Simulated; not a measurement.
# Where the states of glassy 56SiO₂-19BaO-25CaO (mol %) lie

Glassy 56SiO₂-19BaO-25CaO (mol %). The cell has 82 atoms. It was melted and quenched with a classical force field, then relaxed with the functional used here. Calculated with the PBE functional (a plane-wave cutoff of 420 eV and the Γ point alone). The curves show what each element contributes.

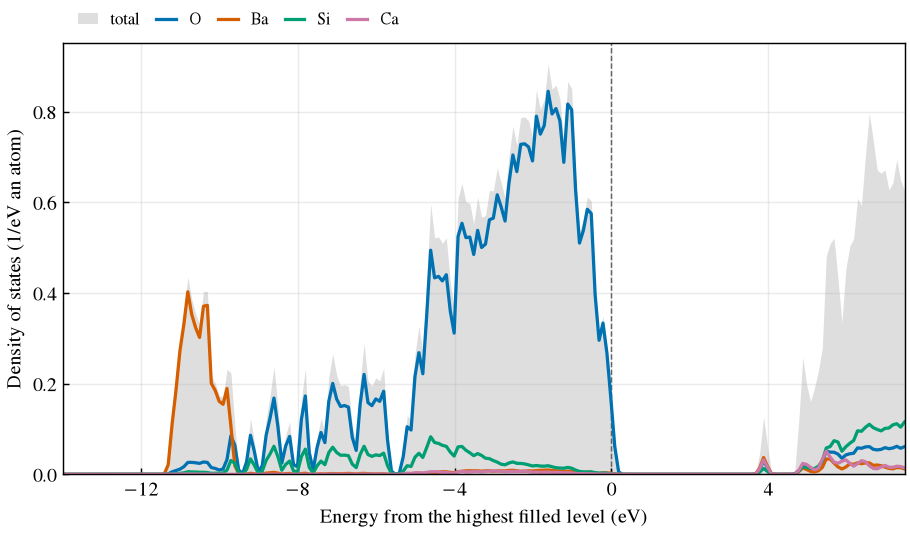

Filled and empty levels are 3.9 eV apart. Only the Γ point was run; other k-points may narrow this a little. The uppermost 1.5 eV of filled states are almost all O p. Above the gap the curves fall short of the total, since atomic orbitals describe the empty states only in part. The lone peak at 3.9 eV is a single level: the Γ point catches only the bottom of that band, and more k-points would fill the empty stretch above it. Gaps from PBE are as a rule too small. This cell is one sample of the disorder; single levels at the edges of the gap, and with them its width, differ from sample to sample.

Cost of the run (SCF and DOS, PBE, Ba3Ca4Si9O25, 82 atoms, k-mesh 1×1×1, cutoff 420 eV): 21 s of wall time on 4 threads of Arm Neoverse V1, shared host.
